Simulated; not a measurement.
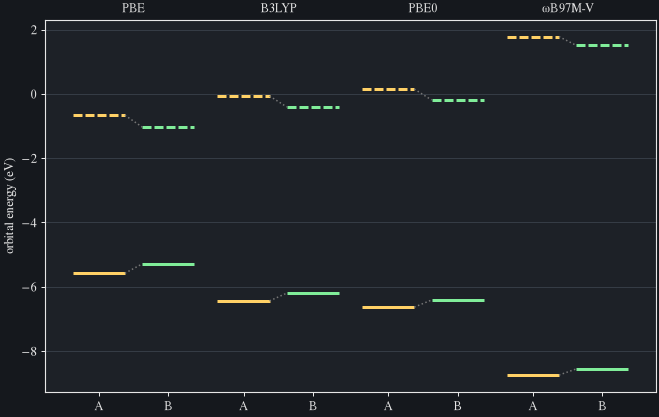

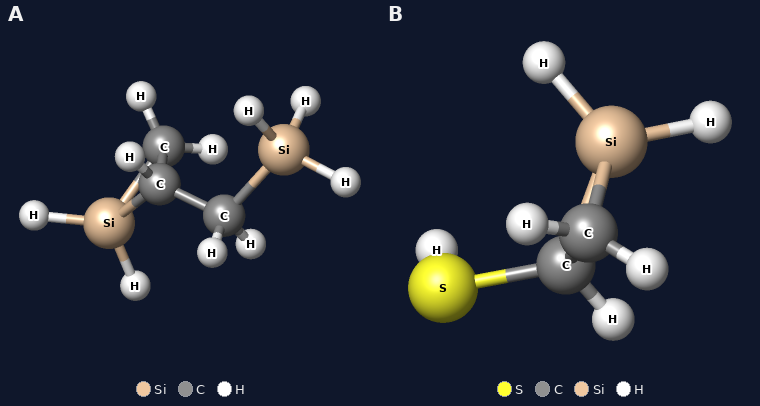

One change: A, C₃H₁₀Si₂ (SMILES [SiH3]C[C@H]1C[SiH2]1), becomes B, C₂H₆SSi (SMILES S[C@@H]1C[SiH2]1). CH₅Si (bound through C) on C is replaced by SH. HOMO (solid) and LUMO (dashed) computed in def2-TZVPP at PBE0-D4/def2-TZVP geometries, both minima by their frequencies, gas phase. Empty levels above zero depend strongly on the basis.

What does the change do to HOMO and LUMO?

PBE: the HOMO rises by 0.29 eV, the LUMO falls by 0.37 eV, and the separation goes from 4.91 to 4.25 eV. B3LYP: the HOMO rises by 0.24 eV, the LUMO falls by 0.34 eV, and the separation goes from 6.37 to 5.78 eV. PBE0: the HOMO rises by 0.22 eV, the LUMO falls by 0.34 eV, and the separation goes from 6.78 to 6.22 eV. ωB97M-V: the HOMO rises by 0.19 eV, the LUMO falls by 0.27 eV, and the separation goes from 10.53 to 10.06 eV.

Do the functionals agree on the effect?

They agree on the direction for both levels; the HOMO shift lies between 0.19 and 0.29 eV and the LUMO shift between −0.37 and −0.27 eV, while the separations themselves differ by up to 5.8 eV between functionals.

Caveats: one conformer of each flexible molecule.
